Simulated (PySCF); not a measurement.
## Run report: HF, single-point calculation

HF, computed with RKS-based PBE, H def2-TZVP, F def2-TZVP; non-relativistic Hamiltonian; density fitting (PySCF 2.14.0).

The geometry comes from this level: PBE0.

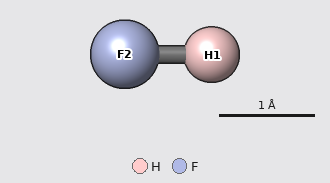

The input geometry (ball-and-stick view, seen on its broad side; atoms are numbered from 1 in the order of the input). Bond lengths as drawn: F–H 0.92 Å.

Results in brief:

| quantity | value |
| --- | --- |
| outcome | converged |
| total energy | −100.391159 hartree |
| HOMO | −9.36 eV |
| LUMO | −0.10 eV |
| dipole moment | 1.88 D |
| hardware | 4 threads of Arm Neoverse N1, 112 GiB of memory available, shared host |
| peak memory | 0.33 GiB |

Input file:
```python
from pyscf import gto, scf, dft
mol = gto.M(atom='''
H      0.000000    -0.000000    -0.873685
F      0.000000     0.000000     0.046347''',
    basis={'H': 'def2-TZVP', 'F': 'def2-TZVP'},
    charge=0, spin=0)
mf = dft.RKS(mol, xc='PBE')
mf.grids.atom_grid = (75, 302)
aux = {'H': 'def2-universal-JKFIT', 'F': 'def2-universal-JKFIT'}
mf = mf.density_fit(auxbasis=aux)
mf.conv_tol = 1e-09
mf.diis_space = 10
mf.max_cycle = 60
mf.verbose = 4
mf.kernel()
```

The script is an equivalent of the set-up of the self-consistent field. The run itself was carried out by a driver, which started from the orbitals of the step before it where there was one and computed the further properties.

Run as:
```bash
OMP_NUM_THREADS=4 python axn.py task.json out
```

Log:
```
init E= -100.390345889795
  HOMO = -0.336175470185518  LUMO = -0.00160237045302836  gap/eV = 9.10420
cycle= 1 E= -100.391029842477  delta_E= -0.000684  |g|= 0.027  |ddm|= 0.072
  HOMO = -0.351885512775986  LUMO = -0.00479837260105853  gap/eV = 9.44472
cycle= 2 E= -100.390773945747  delta_E= 0.000256  |g|= 0.0526  |ddm|= 0.037
  HOMO = -0.344585106929234  LUMO = -0.00365763826403764  gap/eV = 9.27711
cycle= 3 E= -100.391157267397  delta_E= -0.000383  |g|= 0.00323  |ddm|= 0.02
  HOMO = -0.343951321686512  LUMO = -0.0035942810542835  gap/eV = 9.26159
cycle= 4 E= -100.391159000191  delta_E= -1.73e-06  |g|= 0.000183  |ddm|= 0.00172
  HOMO = -0.34391368824672  LUMO = -0.00356680055526937  gap/eV = 9.26131
cycle= 5 E= -100.39115900547  delta_E= -5.28e-09  |g|= 1.7e-05  |ddm|= 9.95e-05
  HOMO = -0.343910831095277  LUMO = -0.00356702645810714  gap/eV = 9.26123
```

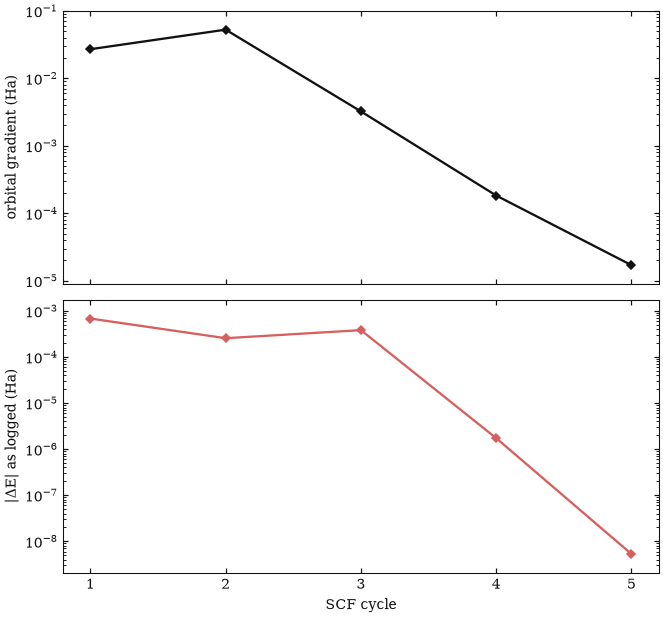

Convergence of the self-consistent field: orbital gradient and size of the energy change against the SCF cycle. The residual falls almost steadily, with no more than small rises.

```
Extra cycle  E= -100.391159005481  delta_E= -1.08e-11  |g|= 1.27e-05  |ddm|= 1.32e-05
converged SCF energy = -100.391159005481
```

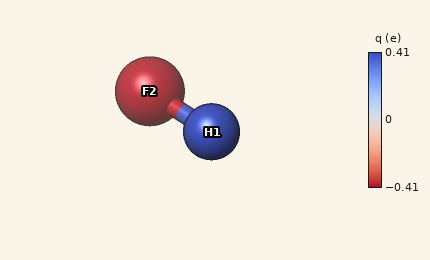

Mulliken charges, as the colour of each atom (ball-and-stick view, seen at an oblique angle; atoms are numbered from 1 in the order of the input; Mulliken charges depend strongly on the basis). By element: H +0.39 and F −0.39 e.

Run time: the PySCF run behind this (2 atoms in its input) took 0.5 s on 4 threads of Arm Neoverse N1. The machine was shared, so the time is rough.
